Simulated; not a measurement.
# H₂ on a two-dimensional sheet of GaN of the honeycomb type: a line through a two-coordinate scan, part 4 of 4

Aim: follow the energy of H₂ on a two-dimensional sheet of GaN of the honeycomb type (8 atoms of substrate and one adsorbate in a 2 × 2 cell) along one coordinate, distance H9-H10, with the other held at height of the H2 axis above the plane of Ga1 = 1.73 Å.

DFT PBE+D3(BJ), scalar-relativistic, plane waves, PAW.

### 8 Grid point (2.235 Å, 1.73 Å)

input.yaml reads:

```yaml
crystal:
  lattice:
    - [6.4131457442, -1.0e-10, 0.0]
    - [-3.206572872, 5.5539471327, 0.0]
    - [0.0, 0.0, 18.0]
  atoms:
    - { symbol: Ga, position: [0.1666666667, 0.3333333333, 0.2222222222] }
    - { symbol: Ga, position: [0.1666666667, 0.8333333333, 0.2222222222] }
    - { symbol: Ga, position: [0.6666666667, 0.3333333333, 0.2222222222] }
    - { symbol: Ga, position: [0.6666666667, 0.8333333333, 0.2222222222] }
    - { symbol: "N", position: [0.3333333333, 0.1666666667, 0.2222222222] }
    - { symbol: "N", position: [0.3333333333, 0.6666666667, 0.2222222222] }
    - { symbol: "N", position: [0.8333333333, 0.1666666667, 0.2222222222] }
    - { symbol: "N", position: [0.8333333333, 0.6666666667, 0.2222222222] }
    - { symbol: H, position: [0.3993958735, 0.6006041265, 0.3183333333] }
    - { symbol: H, position: [0.6006041265, 0.3993958735, 0.3183333333] }
basis:
  ecutwfc: 420
kpoints:
  mp_grid: { grid: [6, 6, 1] }
hamiltonian:
  xc: pbe
  pseudopotentials: { kind: paw, paw: { folder: soft_1 } }
  dispersion: d3bj
scf:
  occupations: { method: gaussian, width: 0.05 }
output:
  forces: true
  eigenvalues: true
  write_density: true
  write_potential: true
  elf: true
  volumetric_format: npy
efield:
  axis: 3
  dipole_correction: true
  ramp_width: 0.04
```

Command:

```bash
> dft run input.yaml --threads 1 --pin off --max-ram 3072MiB --backend cpu --events-out ev --progress --plain --runs-dir out
```

Log:

```text
Warning: RAYON_NUM_THREADS=1 ignored (pool sized by the plan → 1); use --threads N
Engine: dft, aarch64-unknown-linux-gnu
Pseudopotentials: kind: paw
Pseudopotential: Ga, paw, valence charge 13, recommended cutoff 420 eV (normal), <dir>
Pseudopotential: N, paw, valence charge 5, recommended cutoff 420 eV (normal), <dir>
Pseudopotential: H, paw, valence charge 1, recommended cutoff 420 eV (normal), <dir>
Functional definition: PBE
  parameter kappa = 0.804
  parameter beta = 0.06672455060314922
  exchange = pbe_x(kappa = kappa, mu = beta*pi^2/3)
  correlation = pbe_c(beta = beta)
Crystal: 10 atoms, lattice volume = 641.129 Å³
Basis set: ecut = 420 eV, 12553 PW (Γ), exchange–correlation on 90×90×250 points (8 copies of the dense FFT grid, shifted against one another)
Bands: 47, of which v1, the nominal top of the filled ones, is band 37 counted from 1 (36 counted from 0)
Symmetry: 2 space group operations
Space group: Cm (ITA 8), of the structure as read, at distance tolerance 8.6e-5 Å
k-points: 13 of 36 (time reversal used)
Non-local potential: Ga, projectors of the file, l = 0: 2, l = 1: 2, l = 2: 3, l = 3: 1
Non-local potential: N, projectors of the file, l = 0: 2, l = 1: 2, l = 2: 1
Non-local potential: H, projectors of the file, l = 0: 2, l = 1: 1
PAW form: soft (Blöchl's): semilocal exchange-correlation on the pseudo side does not see the compensation charge
PAW one-centre angular grid: Ga, 590 points (default); XC on 64 Gauss nodes
PAW one-centre angular grid: N, 110 points (default); XC on 64 Gauss nodes
PAW one-centre angular grid: H, 110 points (default); XC on 64 Gauss nodes
Initial wavefunctions: pseudopotential atomic-orbital guess
Functional: x = pbe(κ = 0.804, μ = 0.2195149727645171), c = pbe(β = 0.06672455060314922)
SCF iter   1: F=—  HF=-16708.100175 eV  |F-HF|=—  |Δ(HF+E_count)|=         —  Δρ=7.06e-2  dr2=4.23e1  ethr=3.10e-3  p=-0.000 e·Å  D=-1.70e-6 V/Å  ΔV_dip=0.00 eV  dr2_dipole=1.40e-5  V_vac-E_F(+/−)=7.27/7.27 eV  ⟨swp⟩=6.6  Hψ=2728  notcnv=0  defer=7
efield: sawtooth ramp at fractional position 0.7503 (placed from the atoms, in the widest stretch of the axis that holds none; the zero of the levels goes with the place), width 0.0400; the density the first Hamiltonian is built on has a dipole p = -0.000 e·Å; the dipole correction subtracts the counter field D = -1.70e-6 V/Å, which shifts the + side's vacuum level by +0.00 eV against the − side's; the planar-averaged density in the ramp window peaks in size at 3.6e-6 e/Å³
preconditioner: auto → Resta (q_TF=auto, 1.904 Å⁻¹)  ε∞=1.7  [insulator: Δε(μ)=1.588 eV  Ē_g=15.091 eV  σ=0.050 eV  W_gap=1.00  n_scr=64 (ndim 8)  ℏωp=12.6 eV  f_vac=0.718  D(μ)=0.00/eV (n_scr^D=0)  ε∞_Penn≈1.7  vacuum switching on, ρ_ref=1.7e-2 e/Å³]
SCF iter   2: F=—  HF=-16700.537870 eV  |F-HF|=—  |Δ(HF+E_count)|=    7.56e0  Δρ=5.05e-2  dr2=1.85e1  ethr=3.10e-3  p=-0.013 e·Å  D=-3.55e-3 V/Å  ΔV_dip=0.06 eV  dr2_dipole=2.16e-1  V_vac-E_F(+/−)=4.74/4.68 eV  ⟨swp⟩=4.2  Hψ=1656  notcnv=0  defer=35
SCF iter   3: F=—  HF=-16697.750011 eV  |F-HF|=—  |Δ(HF+E_count)|=    2.79e0  Δρ=2.08e-2  dr2=3.75e0  ethr=3.10e-3  p=-0.232 e·Å  D=-6.55e-2 V/Å  ΔV_dip=1.18 eV  dr2_dipole=1.69e-3  V_vac-E_F(+/−)=5.48/4.30 eV  ⟨swp⟩=3.3  Hψ=1382  notcnv=0  defer=42
SCF iter   4: F=—  HF=-16697.282533 eV  |F-HF|=—  |Δ(HF+E_count)|=   4.67e-1  Δρ=9.74e-3  dr2=5.70e-1  ethr=3.10e-3  p=-0.235 e·Å  D=-6.64e-2 V/Å  ΔV_dip=1.20 eV  dr2_dipole=7.26e-3  V_vac-E_F(+/−)=5.42/4.22 eV  ⟨swp⟩=2.7  Hψ=855  notcnv=0  defer=42
SCF iter   5: F=—  HF=-16697.238671 eV  |F-HF|=—  |Δ(HF+E_count)|=   4.39e-2  Δρ=4.94e-3  dr2=1.51e-1  ethr=7.71e-4  p=-0.153 e·Å  D=-4.32e-2 V/Å  ΔV_dip=0.78 eV  dr2_dipole=6.39e-3  V_vac-E_F(+/−)=5.07/4.29 eV  ⟨swp⟩=3.4  Hψ=824  notcnv=0  defer=42
SCF iter   6: F=—  HF=-16697.224588 eV  |F-HF|=—  |Δ(HF+E_count)|=   1.41e-2  Δρ=1.19e-3  dr2=1.34e-2  ethr=2.04e-4  p=-0.193 e·Å  D=-5.45e-2 V/Å  ΔV_dip=0.98 eV  dr2_dipole=1.06e-3  V_vac-E_F(+/−)=5.03/4.05 eV  ⟨swp⟩=2.8  Hψ=808  notcnv=0  defer=43
SCF iter   7: F=—  HF=-16697.224213 eV  |F-HF|=—  |Δ(HF+E_count)|=   3.76e-4  Δρ=5.64e-4  dr2=2.13e-3  ethr=1.81e-5  p=-0.213 e·Å  D=-6.01e-2 V/Å  ΔV_dip=1.08 eV  dr2_dipole=9.80e-6  V_vac-E_F(+/−)=5.03/3.95 eV  ⟨swp⟩=2.0  Hψ=716  notcnv=0  defer=43
SCF iter   8: F=—  HF=-16697.224119 eV  |F-HF|=—  |Δ(HF+E_count)|=   9.40e-5  Δρ=2.51e-4  dr2=2.86e-4  ethr=2.87e-6  p=-0.216 e·Å  D=-6.10e-2 V/Å  ΔV_dip=1.10 eV  dr2_dipole=7.11e-7  V_vac-E_F(+/−)=5.04/3.95 eV  ⟨swp⟩=2.0  Hψ=709  notcnv=0  defer=43
SCF iter   9: F=—  HF=-16697.224272 eV  |F-HF|=—  |Δ(HF+E_count)|=   1.53e-4  Δρ=1.13e-4  dr2=1.40e-4  ethr=3.87e-7  p=-0.216 e·Å  D=-6.09e-2 V/Å  ΔV_dip=1.10 eV  dr2_dipole=1.12e-6  V_vac-E_F(+/−)=5.05/3.95 eV  ⟨swp⟩=2.5  Hψ=894  notcnv=0  defer=43
SCF iter  10: F=—  HF=-16697.224268 eV  |F-HF|=—  |Δ(HF+E_count)|=   4.13e-6  Δρ=4.88e-5  dr2=1.95e-5  ethr=1.89e-7  p=-0.216 e·Å  D=-6.11e-2 V/Å  ΔV_dip=1.10 eV  dr2_dipole=1.22e-8  V_vac-E_F(+/−)=5.05/3.95 eV  ⟨swp⟩=2.0  Hψ=607  notcnv=0  defer=43
SCF iter  11: F=—  HF=-16697.224164 eV  |F-HF|=—  |Δ(HF+E_count)|=   1.04e-4  Δρ=1.54e-5  dr2=1.84e-6  ethr=2.64e-8  p=-0.216 e·Å  D=-6.11e-2 V/Å  ΔV_dip=1.10 eV  dr2_dipole=6.39e-9  V_vac-E_F(+/−)=5.05/3.95 eV  ⟨swp⟩=2.1  Hψ=791  notcnv=0  defer=43
SCF iter  12: F=—  HF=-16697.224164 eV  |F-HF|=—  |Δ(HF+E_count)|=   3.90e-7  Δρ=7.17e-6  dr2=3.74e-7  ethr=2.49e-9  p=-0.216 e·Å  D=-6.11e-2 V/Å  ΔV_dip=1.10 eV  dr2_dipole=8.80e-10  V_vac-E_F(+/−)=5.05/3.95 eV  ⟨swp⟩=2.0  Hψ=1017  notcnv=0  defer=43
SCF iter  13: F=—  HF=-16697.224164 eV  |F-HF|=—  |Δ(HF+E_count)|=   2.94e-8  Δρ=4.72e-6  dr2=2.32e-7  ethr=1.35e-10  p=-0.216 e·Å  D=-6.11e-2 V/Å  ΔV_dip=1.10 eV  dr2_dipole=4.95e-9  V_vac-E_F(+/−)=5.05/3.95 eV  ⟨swp⟩=21.9  Hψ=5682  notcnv=0
SCF iter  14: F=-16697.224164 eV  HF=-16697.224164 eV  |F-HF|=2.26e-10  |Δ(HF+E_count)|=   1.30e-8  Δρ=6.77e-7  dr2=3.06e-9  ethr=1.35e-10  p=-0.216 e·Å  D=-6.11e-2 V/Å  ΔV_dip=1.10 eV  dr2_dipole=1.70e-12  V_vac-E_F(+/−)=5.05/3.95 eV  ⟨swp⟩=8.2  Hψ=4011  notcnv=0
SCF 1 converged in 14 iterations: F = -16697.224164 eV  dr2 = 3.06e-9
WARN: The output density's exchange-correlation potential varies sharply where the density is thin. Do not read a vacuum level from v_tot or v_xc, or from such a field of the output density. On a cell that repeats whose density bears no net charge and no dipole along the vacuum's axis use v_es (v_loc + v_h of the components); under efield.dipole_correction with no amplitude use v_es + v_field, which holds any external_charges[].barrier, or the levels of the report's work_function block, which leave it out; under a non-zero efield.amplitude the vacuum is tilted and has no level; on a cell that repeats and bears such a dipole with no correction it is tilted too, and efield.dipole_correction with no amplitude gives each side of its ramp a level where efield: is served; in a cell that repeats whose density bears a net charge (total_charge, or a fill off its count) it is curved and has none; of a slab under crystal.periodic whose density bears no net charge use v_es, which has a level on each side, short of where the two are joined; of another it falls or rises all the way out and has none; of a slab beside external_charges read slab_vacuum_level instead, which it has where they leave it neutral. The grid or the basis barely resolves most such structure, and the values can differ between equally converged runs; as a rule a tighter scf.convergence.dr2_threshold does not remove it. Where the density itself ripples (under the LDA too) a higher basis.ecutwfc lessens it. The files hold the spikes' plane waves up to the density's cutoff. Files: v_tot_of_output_density and the like, and their columns of v_z.tsv (output.write_potential); v_xc_of_output_density and the like, and their columns of v_comp_z.tsv (output.write_potential_components). Measured: with its Gaussian average of σ = 0.25 Å subtracted twice, the exchange-correlation potential is over 0.1 eV at 144 of the grid points where the equally averaged density (valence and model cores) is under 1e-3 e/Å³, and 0.330 eV at the most among them, at an averaged density of 9.7e-4 e/Å³. The input density's (outcome.potential() and, of a run that writes arrays, v_tot and v_xc) is over 0.1 eV, so measured, at 142 points of its own thin density, 0.331 eV at the most. See output.write_potential in the manual, Limitations
SCF converged after 14 iterations
Free energy (F): -16697.224164 eV
Harris-Foulkes:  -16697.224164 eV  (|F-HF|=2.26e-10)
Internal energy: -16697.224164 eV  (E = F + TS)
E sigma→0 (E₀):  -16697.224164 eV
Fermi energy:    -2.273455 eV
Dipole field:    D = -0.061086 V/Å  (p = -0.216434 e·Å, saw-weighted, corrected)
Work function:   Φ+ = 5.0461 eV   Φ− = 3.9466 eV
Levels:          The Fermi level and band energies are counted from a zero that moves with the ramp; work functions are not
--- Per-component energies (eV) ---
  E_band       = -974.354492
  E_kinetic    = 976.482394
  E_local      = -39741.992349  (includes V_loc(G=0)·N_el)
  E_nonlocal   = -221.238842
  E_hartree    = 20142.098197
  E_xc         = -500.355169
  E_vxc        = -537.042753  (∫ρ·V_xc dr)
  E_paw        = -8491.021663  (= ΣΔE_a)
  E_vpaw       = -1731.074993  (= ΣTr[D̂ρ^β])
  E_aug_tail   = 0.001175  (compensation charges beyond the density's cutoff)
  E_efield     = 0.006611  (sawtooth field / dipole correction)
  E_vefield    = -3.685544  (∫n·V_field dr)
  E_ewald      = 11139.651362
  E_disp       = -0.855879  (pairwise vdW)
  E_smearing   = -0.000000  (= −TS)
  E_closure    = 0.000000  (closes the sum)
  Σ components = -16697.224164   (vs F -16697.224164, Δ=0.00e0)
--- Forces (eV/Å), atoms counted from 1 ---
  atom   1  Ga     0.11073461    -1.01909484     0.12164085
  atom   2  Ga    -1.03022733     0.59480203    -0.18759974
  atom   3  Ga    -0.11652654     0.06727663     1.10932528
  atom   4  Ga     0.93792933     0.41364843     0.12164085
  atom   5  N     -0.34252851    -0.66092588    -0.74385099
  atom   6  N      0.26944743    -0.15556555     0.59489697
  atom   7  N      0.15775205    -0.09107819    -0.20329137
  atom   8  N      0.40111435     0.62710133    -0.74385099
  atom   9  H      0.49996643    -0.28865576    -0.49467291
  atom  10  H     -0.88767740     0.51250079     0.42577038
  max |Σ_I F_I| component: 1.56e-5 eV/Å
--- Band table (eV; the first three rows and the last of 13) ---
  k-point 0: bands = ["-19.2428", "-18.5566", "-18.2896", "-18.2822", "-17.1474", "-17.1398", "-17.1073", "-17.0911", "-17.0889", "-17.0258", "-17.0200", "-16.9656", "-16.9504", "-16.9389", "-16.8876", "-16.7959", "-16.6637", "-16.6619", "-16.4978", "-16.4915", "-16.1552", "-15.2645", "-14.8864", "-14.8790", "-10.0449", "-9.9670", "-9.7445", "-7.2148", "-6.0534", "-5.9504", "-5.6944", "-5.2203", "-4.0857", "-4.0245", "-3.9784", "-3.9064", "-3.4484", "-1.7713", "-0.7780", "0.9127", "1.1052", "1.3363", "1.4655", "1.5074", "1.5398", "2.3442", "2.6573"]
  k-point 1: bands = ["-19.2069", "-18.5491", "-18.2972", "-18.2798", "-17.1577", "-17.1355", "-17.1116", "-17.0928", "-17.0851", "-17.0228", "-17.0186", "-16.9709", "-16.9532", "-16.9399", "-16.9000", "-16.8060", "-16.6758", "-16.6700", "-16.4986", "-16.4927", "-16.1293", "-15.3177", "-14.9724", "-14.8846", "-9.8853", "-9.7234", "-9.4940", "-7.1466", "-6.2900", "-6.1447", "-5.7606", "-5.2774", "-4.7178", "-4.2270", "-4.1457", "-3.9503", "-3.1245", "-1.7393", "-0.4403", "1.0455", "1.2190", "1.3883", "1.5556", "1.7032", "1.8609", "2.4910", "2.7894"]
  k-point 2: bands = ["-19.1282", "-18.5311", "-18.3304", "-18.2648", "-17.1806", "-17.1486", "-17.1191", "-17.0765", "-17.0692", "-17.0189", "-17.0122", "-16.9843", "-16.9604", "-16.9410", "-16.9280", "-16.8306", "-16.7034", "-16.6797", "-16.5002", "-16.4949", "-16.0493", "-15.5275", "-15.0545", "-14.8851", "-9.5357", "-9.2968", "-8.6331", "-7.0474", "-6.9180", "-6.6476", "-5.9611", "-5.5609", "-5.3310", "-4.5888", "-4.4736", "-4.0158", "-2.7938", "-1.7072", "0.1768", "1.1718", "1.2990", "1.5275", "1.8472", "2.1652", "2.4418", "2.9172", "3.1437"]
  k-point 12: bands = ["-19.0848", "-18.5174", "-18.3607", "-18.2513", "-17.1789", "-17.1676", "-17.1267", "-17.0733", "-17.0664", "-17.0085", "-17.0044", "-16.9831", "-16.9667", "-16.9524", "-16.9396", "-16.8428", "-16.7189", "-16.6793", "-16.5039", "-16.4932", "-15.9583", "-15.7087", "-15.0628", "-14.8802", "-9.2575", "-9.0949", "-7.9286", "-7.1949", "-7.0239", "-6.9709", "-6.6393", "-5.7856", "-5.2269", "-4.8075", "-4.4634", "-3.9768", "-2.7061", "-1.9586", "0.8001", "0.8993", "1.2934", "1.5840", "2.2025", "2.6427", "2.6628", "2.9263", "3.1632"]
```

Wall time 75 s (1 thread of Arm Neoverse V1, shared host); peak memory 0.74 GiB.

This gives gap on the mesh 0.63 eV (a mesh can miss band crossings, so it may be none); dipole along +c -0.216 e·Å per cell.

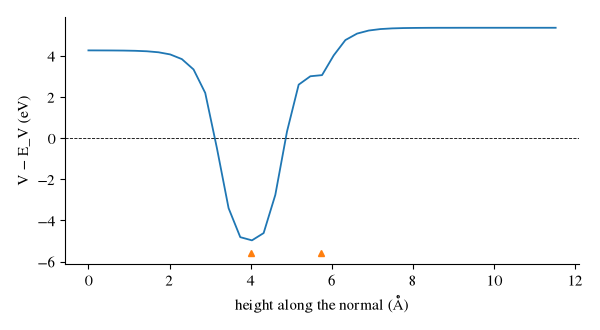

Plane-averaged electrostatic potential energy of an electron across the slab, counted from the valence-band top; triangles mark the atomic planes. The flat parts are the vacuum levels.

The maps below are laid out on this run's own conventional cell (a, b, c = 11.108, 6.413, 18.000 Å).

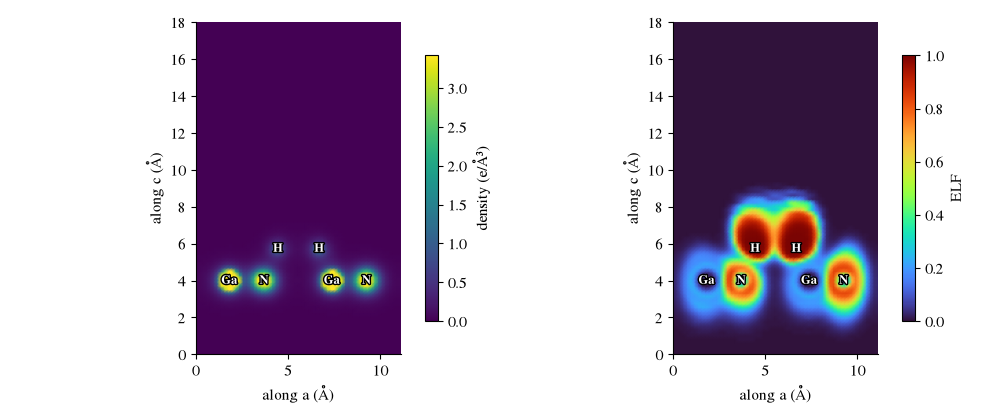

Density (left) and ELF (right) in a lattice plane of the grid's cell (edges 11.11 and 18.00 Å, at 0.000 of the third edge), which holds Ga and N and H. Only atoms in the plane are labelled; the density scale stops at 3.42 e/Å³. Both are smooth fields of the valence electrons: close to the nuclei they are not physical.

Outside the cores ELF peaks at 1.00 at H; 0.86 on the N–Ga line, 0.7 Å from N; 0.85 beside N, off the lines to its neighbours, 0.6 Å from N.

### 9 Point (2.650 Å, 1.73 Å)

Edit input.yaml of step 8 so:

```diff
@@ -14,4 +14,4 @@
     - { symbol: "N", position: [0.8333333333, 0.6666666667, 0.2222222222] }
-    - { symbol: H, position: [0.3993958735, 0.6006041265, 0.3183333333] }
-    - { symbol: H, position: [0.6006041265, 0.3993958735, 0.3183333333] }
+    - { symbol: H, position: [0.3807154652, 0.6192845348, 0.3183333333] }
+    - { symbol: H, position: [0.6192845348, 0.3807154652, 0.3183333333] }
 basis:
@@ -29,6 +29,2 @@
   eigenvalues: true
-  write_density: true
-  write_potential: true
-  elf: true
-  volumetric_format: npy
 efield:
```

Command:

```bash
> dft run input.yaml --threads 1 --pin off --max-ram 3072MiB --backend cpu --events-out ev --progress --plain --runs-dir out
```

Log, cut to the lines that bear on the results:

```text
[...]
SCF converged after 13 iterations
Free energy (F): -16697.020172 eV
[...]
E sigma→0 (E₀):  -16697.020171 eV
Entropy (-TS):   -0.000002 eV (-0.000 meV/atom)
Fermi energy:    -2.253772 eV
Dipole field:    D = -0.063636 V/Å  (p = -0.225467 e·Å, saw-weighted, corrected)
Work function:   Φ+ = 5.0555 eV   Φ− = 3.9101 eV
[...]
  atom   2  Ga    -1.29572219     0.74808555    -0.22277342
  atom   3  Ga    -0.09378858     0.05414886     1.58838958
  atom   4  Ga     1.21580054     0.63766467     0.01441174
  atom   5  N     -0.49024522    -0.64562791    -0.80068299
  atom   6  N      0.32502688    -0.18765436     1.08453070
  atom   7  N      0.28642571    -0.16536796    -0.33441524
  atom   8  N      0.31400756     0.74737877    -0.80068299
[...]
--- Band table (eV; the first three rows and the last of 13) ---
[...]
```

Wall time 47 s (1 thread of Arm Neoverse V1, shared host); peak memory 0.73 GiB.

This gives gap on the mesh 0.27 eV (a mesh can miss band crossings, so it may be none); dipole along +c -0.225 e·Å per cell.

### 10 The line in numbers

This closing draws on all 4 parts.

| distance H9-H10 (Å) | step | energy (eV) | slope (eV per Å) | band gap on the k-mesh (eV) | dipole moment (e·Å) |
| --- | --- | --- | --- | --- | --- |
| 0.650 | 3 | 0.22 | −4.8 | 2.47 | 0.02 |
| 0.750 | 4 | 0.00 | −0.1 | 2.51 | 0.01 |
| 0.919 | – | 0.28 | 2.9 | 2.57 | −0.01 |
| 1.181 | 5 | 1.25 | 3.9 | 2.64 | −0.06 |
| 1.495 | 6 | 2.33 | 2.9 | 2.24 | −0.13 |
| 1.849 | 7 | 3.13 | 1.7 | 1.29 | −0.18 |
| 2.235 | 8 | 3.60 | 0.8 | 0.63 | −0.22 |
| 2.650 | 9 | 3.80 | 0.2 | 0.27 | −0.23 |

Energies count from the lowest point of the line. Rows without a step come from runs not printed here or follow by symmetry. Slopes come from the forces (and the stress, where the cell changes), not from differences of energies.

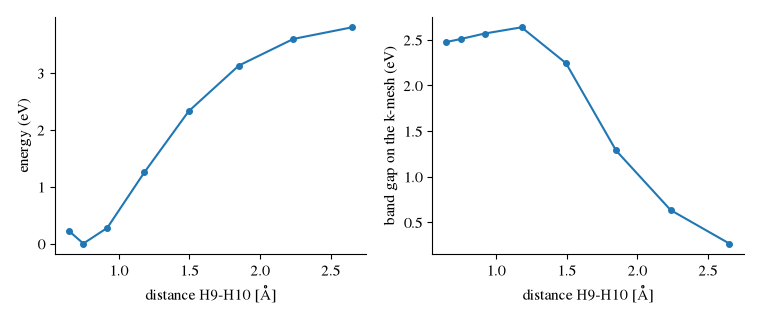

Energy and band gap on the k-mesh along the line.

**Reading.** Of the points computed the energy is lowest at 0.750 Å. The highest point computed, at 2.650 Å, lies 3.80 eV above the lowest. This is one cut through a surface in two coordinates; the map's lowest point lies off it. The gap on the mesh closes on part of the grid. The runs have no spin polarisation; an open-shell atom or a torn bond's fragment regains its moment more than about 2.3 Å from its partners, so points where that holds lie too high, by up to some tenths of an eV; an intact closed-shell molecule is not affected.

These are semilocal Kohn-Sham gaps, which aren't the measured quantity. Such gaps usually fall short of the measured ones.
